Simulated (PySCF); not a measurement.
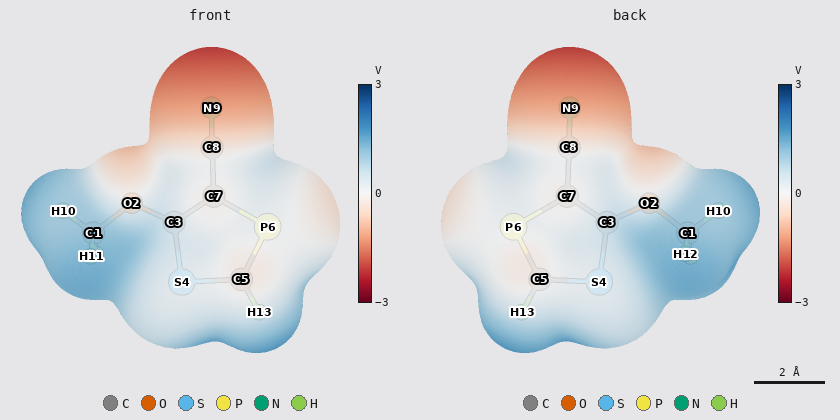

Figure 1: C$_{5}$H$_{4}$NOPS (SMILES COc1scpc1C#N). The molecular electrostatic potential painted on the density surface at 0.002 e/bohr³, seen from the front and from behind; red is negative and blue positive.

Geometry: GFN2-xTB.

Method: PBE0/def2-SVPD, SCF density, gas phase in PySCF.

| atom | x (Å) | y (Å) | z (Å) |
| --- | --- | --- | --- |
| C | -1.3297 | 0.5550 | -1.7703 |
| O | -1.1603 | 0.5149 | -0.3720 |
| C | -0.0199 | 0.0129 | 0.1039 |
| S | 1.2249 | -0.5756 | -0.9485 |
| C | 2.2888 | -1.0224 | 0.3280 |
| P | 1.8126 | -0.7653 | 1.9378 |
| C | 0.2434 | -0.0717 | 1.4527 |
| C | -0.6908 | 0.3699 | 2.4039 |
| N | -1.4368 | 0.7208 | 3.2014 |
| H | -2.3097 | 0.9952 | -1.9408 |
| H | -1.2946 | -0.4520 | -2.1984 |
| H | -0.5582 | 1.1724 | -2.2420 |
| H | 3.2260 | -1.4537 | 0.0264 |

Question: Which sites attract a positive test charge, and which a negative one?

Answer: A positive charge is drawn to the negative regions and a negative charge to the positive ones. The most negative region (about −2.0 V) lies over N9, the most positive (about +1.6 V) over S4, C5 and H13. N9 is a likely acceptor of a hydrogen bond.

Question: How polar is the molecule by this calculation?

Answer: Its dipole moment is 6.34 D.

The TDDFT PBE0/def2-SVPD run behind this (13 atoms in its input) took 55 s of wall time on one thread of Arm Neoverse V1, with a peak memory of 0.92 GiB. The host was shared with other jobs.
